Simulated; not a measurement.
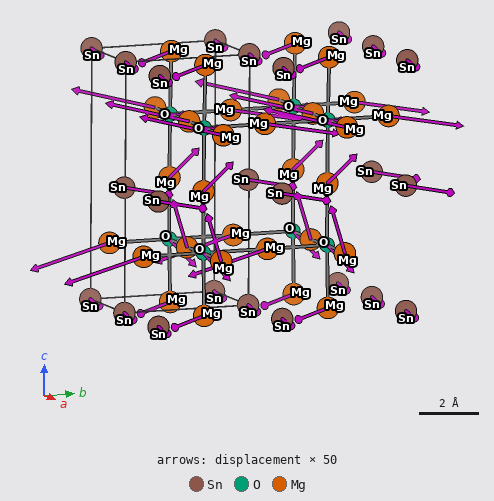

This is a relaxation of solid Mg₃SnO (built on the antiperovskite type). The starting structure is drawn; purple arrows show the displacements (the part carried along by the change of the cell is left out), magnified 50 times.

The picture is a ball-and-stick view of the cell of the calculation, reduced to other axes, repeated 2 × 2 × 1 with one cell outlined, seen slightly off an axis. Lengths and directions refer to the drawn axes.

Case: shaken.

Computed with DFT, PBEsol, plane waves, PAW.

Input file:
```yaml
crystal:
  lattice:
    - [8.6238332503, 0.0787381097, 0.1373685393]
    - [0.0393690549, 4.3000693299, 0.0112109385]
    - [0.0686842697, 0.0112109385, 4.3766627781]
  atoms:
    - { symbol: Sn, position: [1.86324e-05, 0.0006071027, -0.0022084349] }
    - { symbol: O, position: [0.2510219909, 0.4902465373, 0.4978176006] }
    - { symbol: Mg, position: [0.2512122019, 0.5003005063, 0.012548085] }
    - { symbol: Mg, position: [0.2447390659, -0.0101155553, 0.5045908012] }
    - { symbol: Mg, position: [-0.0007465041, 0.485613088, 0.5089815737] }
    - { symbol: Sn, position: [0.4989284933, -0.0175698855, -0.0035865204] }
    - { symbol: O, position: [0.7491961322, 0.4954667853, 0.497817591] }
    - { symbol: Mg, position: [0.7498093306, 0.4910809531, -0.0102706998] }
    - { symbol: Mg, position: [0.74763346, 0.0015939624, 0.5128296241] }
    - { symbol: Mg, position: [0.4968453957, 0.4968591096, 0.4954544661] }
kpoints:
  mp_grid: { grid: [2, 4, 4] }
hamiltonian:
  xc: pbesol
scf:
  occupations: { method: fermi_dirac, width: 0.05 }
relax:
  f_tol: 0.01
  cell: {}
  max_steps: 120
```

Run as
```bash
dft run input.yaml --threads 2 --pin off --max-ram 2211MiB --backend cpu --events-out ev --progress --plain --runs-dir out
```

Question: What happened in the run?

Answer: The energy falls by 0.107 eV per cell of the calculation in 3 accepted moves (5 points after the start). Largest force component: 0.38 eV/Å at the start, 0.00021 eV/Å at the end. Pressure: 1.16 GPa at the start and 0.00 GPa at the end. At 2 points the geometry stayed and the basis and grid were re-selected for the new cell (energy shift of 2.5 meV per cell of the calculation at most each time). The atom that moves furthest relative to the cell is Mg9 (0.062 Å roughly along [−2 −3 0]). Largest moves by element: Mg 0.062 Å, Sn 0.052 Å, O 0.028 Å. Cell: a 4.300 → 4.345 Å (+1.0 %), b 4.377 → 4.345 Å (−0.7 %), c 8.625 → 8.690 Å (+0.7 %), α 88.2° → 90.0°, β 89.0° → 90.0°, γ 89.7° → 90.0°. Volume +1.1 %. Near-neighbour distances that change, for instance: O2–Mg3 2.254 → 2.172 Å, O2–Mg10 2.121 → 2.172 Å, O7–Mg8 2.224 → 2.172 Å, O2–Mg4 2.153 → 2.172 Å. Among the angles between lasting bonds that change: Mg9–O7–Mg9 176.4° → 180.0°, O7–Mg9–O7 176.4° → 180.0°, Mg4–O2–Mg4 176.8° → 180.0°. The space group (tolerance 0.01 Å) goes from P1 (No. 1) to Pm-3m (No. 221). Cost: 38 s on 2 threads of Arm Neoverse V2, on a shared host, peak memory 0.47 GiB.
